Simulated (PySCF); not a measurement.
NMR shielding calculation of C5H13PSi

System: C5H13PSi, SMILES P[SiH2]C1CCCC1.
Method: GIAO PBE0/pcSseg-1 NMR shielding, non-relativistic, gas phase (PySCF 2.14.0).

The geometry comes from this level: GFN2-xTB, MD frame at 800 fs, 300 K. It belongs to a series of runs on one base structure; here: MD frame at 800 fs, 300 K. Figures and captions count atoms from 1; the log counts them from 0 in places.

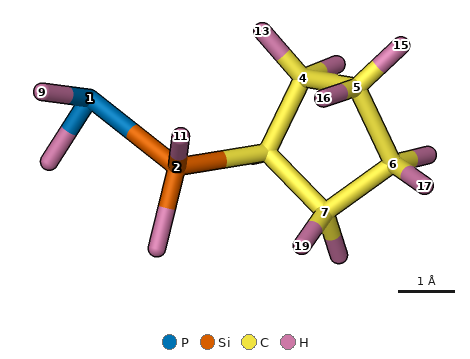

Figure 1. The structure (stick view, seen on its broad side; atoms are numbered from 1 in the order of the input). Bond lengths as drawn: C–C 1.47 to 1.58 Å, C–H 1.07 to 1.12 Å, C–Si 1.90 Å, H–P 1.36 to 1.40 Å, H–Si 1.49 to 1.50 Å and P–Si 2.27 Å.

### Input file
```
{"job": {"kind": "nmr", "xc": "PBE0", "basis": "pcSseg-1", "pop": false}, "charge": 0, "multiplicity": 1}
P      2.788400    -2.161700    -0.010200
Si     1.952000    -0.198000     0.765400
C      0.123400    -0.198600     0.254500
C     -0.753500    -1.099700     1.062300
C     -1.303400    -0.284300     2.156100
C     -1.672500     1.020700     1.367600
C     -0.439000     1.261500     0.465800
H      3.637000    -1.520500    -0.928000
H      3.837700    -2.209500     0.851400
H      2.617200     0.938400     0.043700
H      2.130400    -0.223500     2.241600
H      0.076200    -0.565100    -0.762700
H     -0.244500    -2.029700     1.415200
H     -1.618100    -1.398700     0.437100
H     -2.174500    -0.620500     2.743200
H     -0.462900    -0.031500     2.761600
H     -1.857800     1.835700     2.098600
H     -2.526400     0.818900     0.739800
H      0.324200     1.911600     0.905200
H     -0.688700     1.775200    -0.498500
```

The first line tells a small driver script what to run in PySCF; the rest is the geometry in Å.

Launch command:
```bash
OMP_NUM_THREADS=1 python <driver script> task.json out
```

### What the program printed
```
coarse grid: 16744 points
cycle   1  E = -828.5518148128  dE =  5.846e-01  |g| = 4.021e-01  |ddm| = 3.897e+00
cycle   2  E = -828.5275266516  dE =  2.429e-02  |g| = 5.151e-01  |ddm| = 9.135e-01
cycle   3  E = -828.5968594280  dE = -6.933e-02  |g| = 4.702e-02  |ddm| = 5.483e-01
cycle   4  E = -828.5973021776  dE = -4.427e-04  |g| = 1.777e-02  |ddm| = 7.172e-02
cycle   5  E = -828.5973771083  dE = -7.493e-05  |g| = 5.729e-03  |ddm| = 2.804e-02
cycle   6  E = -828.5973850308  dE = -7.923e-06  |g| = 1.194e-03  |ddm| = 7.231e-03
final grid: 149728 points
cycle   7  E = -828.6394566574  dE = -4.178e-05  |g| = 8.242e-03  |ddm| = 3.538e-02
cycle   8  E = -828.6394436166  dE =  1.304e-05  |g| = 1.096e-02  |ddm| = 1.806e-02
cycle   9  E = -828.6394743212  dE = -3.070e-05  |g| = 6.293e-04  |ddm| = 1.060e-02
cycle  10  E = -828.6394744002  dE = -7.901e-08  |g| = 2.200e-04  |ddm| = 9.103e-04
cycle  11  E = -828.6394744119  dE = -1.161e-08  |g| = 5.161e-05  |ddm| = 2.542e-04
cycle  12  E = -828.6394744125  dE = -6.212e-10  |g| = 1.133e-05  |ddm| = 6.827e-05
```

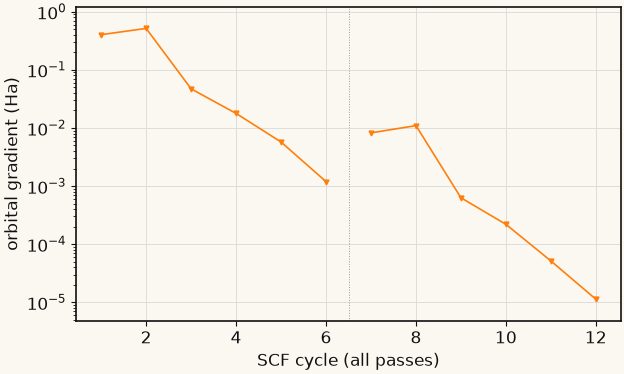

Figure 2. Convergence of the self-consistent field: orbital gradient against the SCF cycle. The dotted line marks the change from a coarse to the final integration grid. The first 6 cycles use a coarse grid, the final grid takes over at cycle 7, and the field converges after 12 cycles in all.

```
converged SCF energy = -828.6394744125

GIAO shielding tensors (ppm)
atom      isotropic    diamagn.    paramagn.     s11        s22        s33       span
  0 P      637.441     966.726    -329.285    571.378    658.055    682.890    111.512
  1 Si     392.539     880.897    -488.357    340.638    386.883    450.097    109.459
  2 C      162.471     249.960     -87.489    130.153    172.196    185.062     54.909
  3 C      157.381     245.475     -88.094    144.031    159.509    168.602     24.572
  4 C      155.064     254.113     -99.050    132.954    160.775    171.463     38.509
  5 C      149.758     248.072     -98.314    123.740    154.188    171.346     47.606
  6 C      153.410     247.335     -93.924    133.194    153.357    173.679     40.485
  7 H       30.224      29.155       1.069     24.646     27.432     38.594     13.948
  8 H       31.314      29.386       1.928     25.445     27.814     40.682     15.237
  9 H       26.858      29.964      -3.106     22.013     26.595     31.965      9.952
 10 H       27.214      30.121      -2.907     22.641     27.602     31.399      8.758
 11 H       30.389      33.886      -3.497     27.008     27.717     36.442      9.434
 12 H       29.292      29.938      -0.646     23.817     28.904     35.156     11.339
 13 H       29.794      30.829      -1.035     24.574     27.203     37.605     13.031
 14 H       29.551      29.661      -0.110     24.466     26.670     37.518     13.052
 15 H       31.115      32.799      -1.684     26.734     30.185     36.425      9.691
 16 H       29.139      28.690       0.449     24.428     26.382     36.606     12.178
 17 H       30.433      30.677      -0.244     25.527     27.907     37.867     12.341
 18 H       30.355      31.896      -1.542     24.537     30.482     36.044     11.507
 19 H       28.958      30.531      -1.574     24.469     26.596     35.808     11.339
```

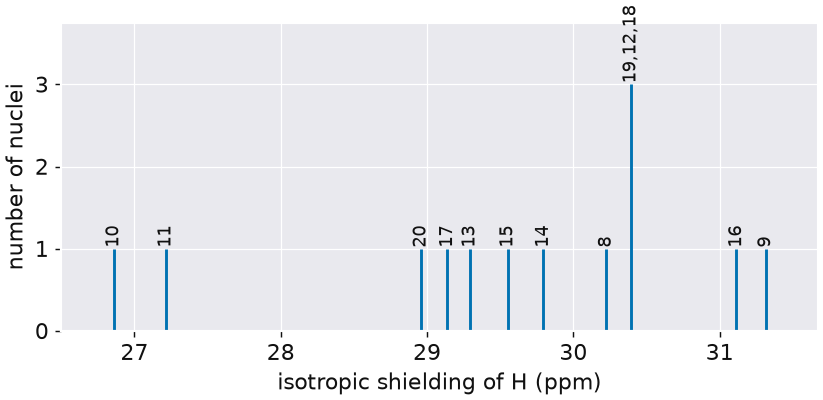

Figure 3. Isotropic shieldings of the hydrogen nuclei in this fixed geometry, labelled by atom number; shielding grows to the right, so chemical shift grows to the left. The least shielded is H10 (26.9 ppm), the most shielded H9 (31.3 ppm).

### Results in brief

```csv
quantity,value
outcome,converged
total energy,−828.639474 hartree
HOMO,−7.30 eV
LUMO,0.34 eV
dipole moment,1.29 D
"isotropic shielding, P",637.4 ppm
"isotropic shielding, Si",392.5 ppm
"isotropic shielding, C",149.8 to 162.5 ppm
"isotropic shielding, H",26.9 to 31.3 ppm
hardware,"1 CPU thread, shared host"
wall time,72 s
peak memory,0.92 GiB
```

Hardware: one thread of Intel Xeon at 2.5 GHz. The machine was shared with other jobs.
